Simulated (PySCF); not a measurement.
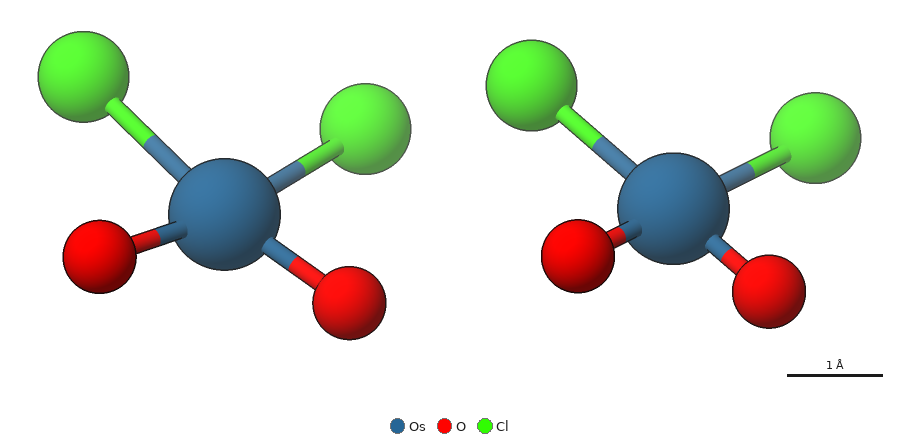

Two geometries of OsO2Cl2, drawn at one scale. One is the start of a relaxation, the other its converged end. The picture is a ball-and-stick view, seen from a free direction.

Level of theory: PySCF 2.14.0, RKS TPSS, Os def2-SVP with ECP60, O def2-SVP, Cl def2-SVP; non-relativistic Hamiltonian with scalar-relativistic core potentials; density fitting. Settings: symmetry kept (C2v).

Which geometry has the lower energy?

Answer. The left one is the relaxed one. The largest moves after the best rigid fit, 0.33 Å, are those of O atoms. By element the largest moves are O 0.33 Å, Cl 0.14 Å, Os 0.09 Å. Among the contacts that change: O–Os 1.465 → 1.709 Å, Cl–Os 2.176 → 2.338 Å. Bond angles that change, for instance: O–Os–O 90.0° → 104.9°, O–Os–Cl 180.0° → 168.4°, Cl–Os–Cl 90.0° → 81.6°. The energy falls by 644.5 kJ/mol in 8 geometry steps. Largest force component: 29 eV/Å at the start, 0.0036 eV/Å at the end.

Time and hardware: the PySCF run behind this (5 atoms in its input) took 30 s of wall time on 2 threads of Arm Neoverse V2. The host was shared, so the time is rough.
